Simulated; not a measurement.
# Layer-resolved density of states of Si/Au(100)

The density of states of Si/Au(100), projected onto the atoms of each layer (PBE, 5 × 5 k-points in the plane). Symbols along the top name the layers, the dashed line is the Fermi level. The brightest or darkest 1 % of values share one colour.

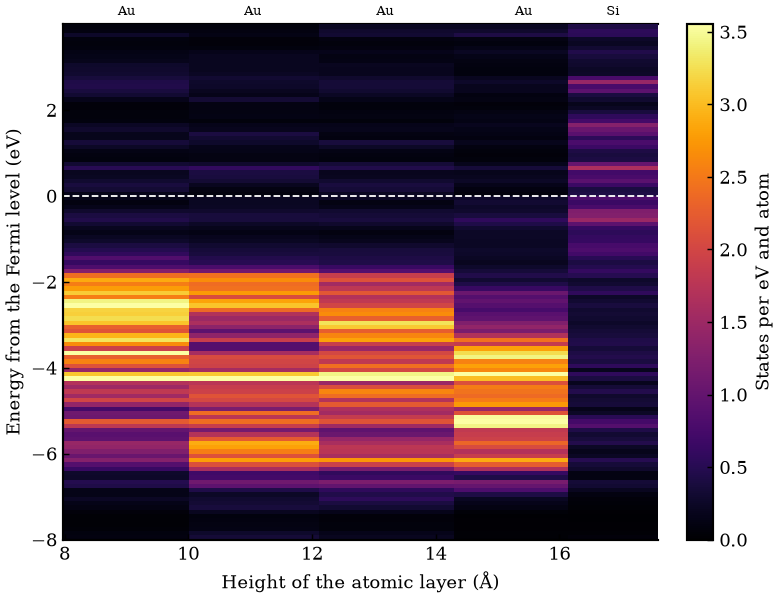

Within 1 eV of the Fermi level the Si layer at 16.9 Å has the most states, 0.81 per eV and atom, and the Au layers at 9.0, 11.0, 13.2 and 15.4 Å the fewest, 0.24. There is one Si atom to 16.6 Å² of surface. Si sits on the upper face alone, in hollows; whether it would rather sit elsewhere isn't told here. The lower face is bare. Spin–orbit coupling is left out.

Unless a measurement is named, the values are calculated.

Cost of the run (relaxation of atoms and DOS, PBE, SiAu8, 18 atoms, k-mesh 5×5×1, cutoff 420 eV): 2.7 min of wall time on 4 threads of Arm Neoverse V1, shared host.
